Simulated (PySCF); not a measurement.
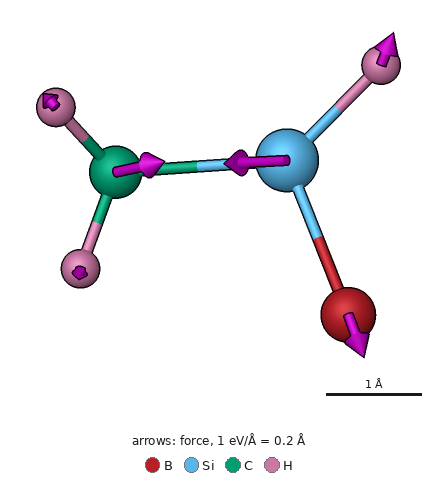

Starting geometry of CH3BSi with the computed forces as purple arrows. A ball-and-stick model, seen at a tilt.

These are results of PySCF, RKS PBE-D4/def2-SVP, density fitting, not measurements. 

Q: Is this structure relaxed? If not, where do the atoms go?

A: It isn't relaxed: the largest force vector, on the Si atom, is 4.30 eV/Å. The final displacements have little in common with the starting forces (cosine between the two patterns −0.13). Over 32 geometry steps the energy falls by 40.5 kcal/mol. The B atom moves most after the best rigid fit: 1.21 Å. By element the largest moves are B 1.21 Å, H 0.98 Å, C 0.77 Å, Si 0.63 Å. Among the contacts that change: B–C 3.128 → 1.578 Å, B–H 3.060 → 1.724 Å, H–Si 1.420 → 1.559 Å, B–Si 1.873 → 2.004 Å. New bonds form, among them: B–C (3.13 → 1.58 Å). Bond angles that change, for instance: B–Si–C 112.2° → 47.2°, C–Si–H 138.3° → 84.6°, Si–C–H 110.0° → 146.0°.

Cost: the PySCF run behind this (6 atoms in its input) took 1.8 min on 2 threads of Intel Xeon Platinum 8581C. The host was shared, so the time is rough.
